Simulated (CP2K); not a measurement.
# MNDO run of C2H6Al2 (SMILES [AlH2][CH]1[CH2][AlH]1)

What is the energy difference between two shapes of C2H6Al2 at MNDO? 

Program for the calculation: CP2K 2026.2.

3 further runs of the same task are left out: 1 that didn't finish, 2 set aside as unsound or not needed.

## 1. Starting point

The species is C2H6Al2 (10 atoms), meant as a singlet with charge 0. SMILES: `[AlH2][CH]1[CH2][AlH]1`. The shape comes from GFN2-xTB, which is rough for such elements, and wasn't checked as a minimum.

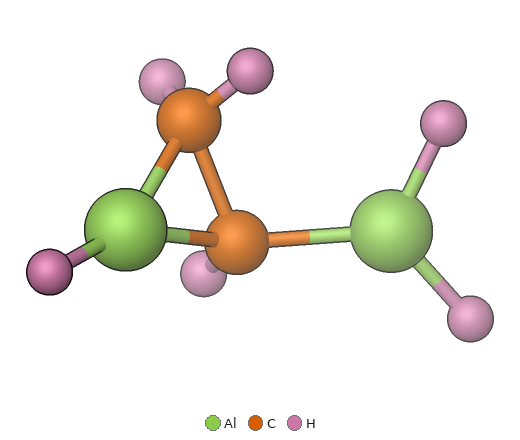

The structure, seen from a chosen angle (aluminium green, carbon orange, hydrogen pink).

## 2. Energy and forces at MNDO

gas.inp

```
&GLOBAL
 PROJECT_NAME gas
 RUN_TYPE ENERGY_FORCE
 PRINT_LEVEL MEDIUM
&END GLOBAL

&FORCE_EVAL
 METHOD QS
 &DFT
  # Quickstep
  &QS
   METHOD MNDO
   EPS_DEFAULT 1.0E-10
   &SE
    &COULOMB
     CUTOFF [angstrom] 50
     RC_RANGE [angstrom] 0
    &END COULOMB
    &EXCHANGE
     CUTOFF [angstrom] 50
     RC_RANGE [angstrom] 0
    &END EXCHANGE
   &END SE
  &END QS
  # no periodic images
  &POISSON
   PERIODIC NONE
   POISSON_SOLVER ANALYTIC
  &END POISSON
  &SCF
   SCF_GUESS ATOMIC
   EPS_SCF 1.0E-06
   MAX_SCF 80
   ADDED_MOS 2
   &DIAGONALIZATION
    ALGORITHM STANDARD
   &END DIAGONALIZATION
   &MIXING
    METHOD DIRECT_P_MIXING
    ALPHA 0.4
   &END MIXING
  &END SCF
  &PRINT
   &MOMENTS
    PERIODIC F
    REFERENCE COM
    MAX_MOMENT 1
   &END MOMENTS
   &MO ON
    ENERGIES T
    OCCUPATION_NUMBERS T
    NDIGITS 6
    &EACH
     QS_SCF 0
    &END EACH
    ADD_LAST NUMERIC
   &END MO
   &HIRSHFELD OFF
   &END HIRSHFELD
  &END PRINT
 &END DFT
 # structure
 &SUBSYS
  # vacuum box
  &CELL
   ABC 13.7 11.3 11
   PERIODIC NONE
  &END CELL
  &COORD
   Al     5.083270     6.689640     5.291295
   C      6.417210     5.298280     4.851125
   C      7.223420     4.895900     6.285045
   Al     8.350680     5.103690     4.733105
   H      3.987840     7.276080     4.354595
   H      5.085440     7.299160     6.727555
   H      5.933860     4.392690     4.441625
   H      6.829260     4.000840     6.765795
   H      7.136560     5.724090     6.998975
   H      9.712160     5.130830     4.001025
  &END COORD
 &END SUBSYS
 &PRINT
  &FORCES ON
  &END FORCES
 &END PRINT
&END FORCE_EVAL
```

Started as:

```sh
$ OMP_NUM_THREADS=1 cp2k.psmp -i gas.inp -o gas.out
```

The program printed:

```text
CP2K| version string:                                       CP2K version 2026.2
[...]
 GLOBAL| Method name                                                        CP2K
[...]
 GLOBAL| Run type                                                   ENERGY_FORCE
[...]
                             - Atoms:                                         10
[...]
                             - Spherical basis functions:                     22
[...]
 Number of electrons:                                                         20
[...]
     1 P_Mix/Diag. 0.40E+00    0.0     0.71515105       -10.6734686244 -1.07E+01
[...]
    16 DIIS/Diag.  0.18E-06    0.0     0.00000043       -15.9196348647 -4.53E-12
  *** SCF run converged in    16 steps ***
  Core-core repulsion energy [eV]:                            936.64431571513285
  Core Hamiltonian energy [eV]:                              -632.12640961796467
  Two-electron integral energy [eV]:                        -1475.42640251228659
  Electronic energy [eV]:                                   -1369.83961087410808
  Total energy [eV]:                                         -433.19529515897506
  Atomic reference energy [eV]:                               436.67815739887794
  Heat of formation [kcal/mol]:                                80.31671763867325
[...]
 SE_DIPOLE| Moment [Debye]         -1.71534409       0.82753408       1.04408332
 SE_DIPOLE| Derivative [a.u.]       0.00000000       0.00000000       0.00000000
 ENERGY| Total FORCE_EVAL ( QS ) energy [hartree]            -15.919634864678901
 FORCES| Atomic forces [hartree/bohr]
 FORCES|   Atom     x               y               z               |f|
 FORCES|      1  1.31113734E-02 -7.51581630E-03 -4.36709821E-03   1.57310888E-02
 FORCES|      2  3.24175205E-02  1.12659680E-02  6.36293521E-02   7.22946203E-02
 FORCES|      3 -7.41958001E-03  2.26680547E-02 -8.47852484E-02   8.80762693E-02
 FORCES|      4 -4.28907896E-02  5.33355731E-03  2.39474100E-02   4.94119936E-02
 FORCES|      5  2.80888178E-02 -1.70253357E-02  2.06641632E-02   3.88053009E-02
 FORCES|      6  1.73804367E-04 -1.44337478E-02 -3.56804638E-02   3.84897230E-02
 FORCES|      7 -1.09422591E-03  7.77961896E-03 -1.69781371E-03   8.03756013E-03
 FORCES|      8  5.60900171E-03 -6.50871536E-03 -2.15860560E-03   8.85911135E-03
 FORCES|      9  7.36740382E-03 -2.50923879E-04  1.84413132E-03   7.59884348E-03
 FORCES|     10 -3.53633260E-02 -1.31265990E-03  1.86041731E-02   3.99800345E-02
 FORCES| Sum     1.38777878E-17 -2.84494650E-16 -4.92661467E-16
 FORCES| Total atomic force                                       5.69073914E-16
[...]
```

It took 0.47 s on 1 thread of Arm Neoverse N1, shared host; peak memory 0.14 GiB.

## 3. The distorted shape at the same level

molecule.inp

```
&GLOBAL
    PROJECT_NAME molecule
    RUN_TYPE ENERGY_FORCE
    PRINT_LEVEL MEDIUM
&END GLOBAL

&FORCE_EVAL
    METHOD QS
    &DFT
        &QS
            METHOD MNDO
            EPS_DEFAULT 1.0E-10
            &SE
                &COULOMB
                    CUTOFF [angstrom] 50
                    RC_RANGE [angstrom] 0
                &END COULOMB
                &EXCHANGE
                    CUTOFF [angstrom] 50
                    RC_RANGE [angstrom] 0
                &END EXCHANGE
            &END SE
        &END QS
        &POISSON
            PERIODIC NONE
            POISSON_SOLVER ANALYTIC
        &END POISSON
        &SCF
            SCF_GUESS ATOMIC
            EPS_SCF 1.0E-06
            MAX_SCF 80
            ADDED_MOS 2
            &DIAGONALIZATION
                ALGORITHM STANDARD
            &END DIAGONALIZATION
            &MIXING
                METHOD DIRECT_P_MIXING
                ALPHA 0.4
            &END MIXING
        &END SCF
        &PRINT
            &MOMENTS
                PERIODIC F
                REFERENCE COM
                MAX_MOMENT 1
            &END MOMENTS
            &MO ON
                ENERGIES T
                OCCUPATION_NUMBERS T
                NDIGITS 6
                &EACH
                    QS_SCF 0
                &END EACH
                ADD_LAST NUMERIC
            &END MO
            &HIRSHFELD OFF
            &END HIRSHFELD
        &END PRINT
    &END DFT
    &SUBSYS
        &CELL
            ABC 13.7 11.3 11
            PERIODIC NONE
        &END CELL
        &COORD
            Al     5.077570     6.690370     5.258794
            C      6.443714     5.286997     4.823997
            C      7.268530     4.836878     6.232983
            Al     8.339085     5.044400     4.685366
            H      3.994495     7.201038     4.346444
            H      5.046998     7.294082     6.721212
            H      5.950166     4.366850     4.420310
            H      6.817003     4.005918     6.740615
            H      7.149600     5.690877     7.005925
            H      9.705504     5.111960     3.994075
        &END COORD
    &END SUBSYS
    &PRINT
        &FORCES ON
        &END FORCES
    &END PRINT
&END FORCE_EVAL
```

Started as:

```sh
$ OMP_NUM_THREADS=1 cp2k.psmp -i molecule.inp -o molecule.out
```

The program printed:

```text
CP2K| version string:                                       CP2K version 2026.2
[...]
 GLOBAL| Method name                                                        CP2K
[...]
 GLOBAL| Run type                                                   ENERGY_FORCE
[...]
                             - Atoms:                                         10
[...]
                             - Spherical basis functions:                     22
[...]
 Number of electrons:                                                         20
[...]
     1 P_Mix/Diag. 0.40E+00    0.0     0.71354074       -10.6852776905 -1.07E+01
[...]
    17 DIIS/Diag.  0.71E-07    0.0     0.00000020       -15.9191539078 -4.76E-12
  *** SCF run converged in    17 steps ***
  Core-core repulsion energy [eV]:                            935.21084782122466
  Core Hamiltonian energy [eV]:                              -631.91346458459645
  Two-electron integral energy [eV]:                        -1472.95918178903116
  Electronic energy [eV]:                                   -1368.39305547911204
  Total energy [eV]:                                         -433.18220765788732
  Atomic reference energy [eV]:                               436.67815739887794
  Heat of formation [kcal/mol]:                                80.61852260741971
[...]
 SE_DIPOLE| Moment [Debye]         -1.57603187       0.78368174       1.24653684
 SE_DIPOLE| Derivative [a.u.]       0.00000000       0.00000000       0.00000000
 ENERGY| Total FORCE_EVAL ( QS ) energy [hartree]            -15.919153907842077
 FORCES| Atomic forces [hartree/bohr]
 FORCES|   Atom     x               y               z               |f|
 FORCES|      1  2.22264892E-02 -1.67736633E-02  5.93172514E-03   2.84702997E-02
 FORCES|      2  2.18454591E-02  2.26923330E-03  5.79143854E-02   6.19390792E-02
 FORCES|      3 -1.88421233E-02  6.33626750E-02 -5.54693428E-02   8.62942767E-02
 FORCES|      4 -3.36452249E-02  1.00401532E-02  2.38501252E-02   4.24456630E-02
 FORCES|      5  2.17912542E-02 -1.14141633E-02  1.44436294E-02   2.85264844E-02
 FORCES|      6  1.77254130E-03 -1.54320265E-02 -3.97727543E-02   4.26984933E-02
 FORCES|      7  6.06825085E-04  1.57030291E-02  5.38994682E-04   1.57239904E-02
 FORCES|      8  2.28786565E-03 -2.10287165E-02  1.13233422E-03   2.11830929E-02
 FORCES|      9  1.55207129E-02 -2.37940582E-02 -2.45963304E-02   3.75769770E-02
 FORCES|     10 -3.35637992E-02 -2.93246288E-03  1.60272333E-02   3.73095184E-02
 FORCES| Sum     1.38777878E-17 -1.61329283E-16 -1.66533454E-16
 FORCES| Total atomic force                                       2.32278113E-16
[...]
```

Run time: 0.47 s. Hardware: 1 thread of Arm Neoverse N1, shared host; peak memory 0.14 GiB.

## 4. What came out

At MNDO:

```
                                                  quantity          value
                                 first shape: total energy   -15.91963 Eh
                                first shape: dipole moment         2.17 D
                                  first shape: HOMO energy       -8.53 eV
                                  first shape: LUMO energy       -0.27 eV
                                first shape: HOMO–LUMO gap        8.26 eV
    first shape: heat of formation at this unrelaxed shape  80.3 kcal/mol
                     first shape: largest force on an atom     4.529 eV/Å
                             distorted shape: total energy   -15.91915 Eh
                            distorted shape: dipole moment         2.16 D
                              distorted shape: HOMO energy       -8.68 eV
                              distorted shape: LUMO energy       -0.26 eV
                            distorted shape: HOMO–LUMO gap        8.42 eV
distorted shape: heat of formation at this unrelaxed shape  80.6 kcal/mol
                 distorted shape: largest force on an atom     4.437 eV/Å
                    energy change with the atoms displaced       0.013 eV
```

What this shows: With the atoms displaced the energy rises by 0.01 eV (1.3 kJ/mol). The first shape isn't relaxed at this level, so the change isn't measured from a minimum. The largest force (first shape) is 4.53 eV/Å: the shape isn't a stationary point for this species at this level.
